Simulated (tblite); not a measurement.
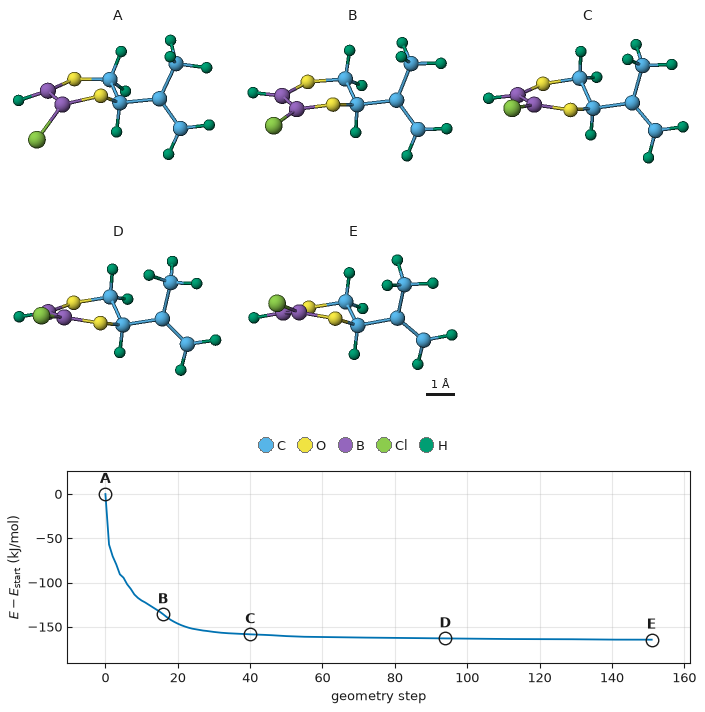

Frames of a relaxation of C5H9B2ClO2, marked on the history of the run. The picture is a ball-and-stick view, seen at a tilt.

These are results of tblite 0.8.0, GFN2-xTB geometry optimisation, gas phase, not measurements. 

Q: What happens along the run?

A: The Cl atom moves most after the best rigid fit: 2.01 Å. By element the largest moves are Cl 2.01 Å, H 0.95 Å, C 0.56 Å, O 0.47 Å, B 0.31 Å. Among the contacts that change: B–O 1.475 → 1.349 Å, B–O 1.453 → 1.340 Å, B–Cl 1.851 → 1.738 Å, C–C 1.473 → 1.539 Å. Bond angles that change, for instance: C–O–B 104.8° → 120.3°, B–B–H 118.7° → 132.3°, B–B–Cl 120.7° → 130.6°. Among other motions, torsion angles change about B–O by about 50°, C–O by about 25°, C–C by about 25°. The energy falls by 164.5 kJ/mol in 151 geometry steps. The run took 0.88 s on 1 thread of AMD EPYC 9B45, with other jobs on the host. From step 0 to 16: the Cl atom moves most (0.66 Å), energy −135.9 kJ/mol. From step 16 to 40: the Cl atom moves most (0.66 Å), energy −22.6 kJ/mol. From step 40 to 94: an H atom moves most (0.52 Å), energy −4.62 kJ/mol. From step 94 to 151: H atoms move most (0.59 Å), energy −1.42 kJ/mol.

```
step  E − E(0), kJ/mol
   0              0.00
   1            -56.99
   2            -70.22
   3            -79.47
   4            -90.68
   5            -94.47
   6           -101.88
   7           -107.08
   8           -113.42
   9           -117.35
  10           -120.27
  17           -139.15
  25           -152.77
  32           -156.66
  40           -158.45
  47           -159.73
  55           -161.22
  62           -161.73
  69           -162.08
  77           -162.37
  84           -162.61
  92           -163.00
  99           -163.29
 106           -163.56
 114           -163.80
 121           -163.88
 129           -164.02
 136           -164.31
 144           -164.47
 151           -164.49
```
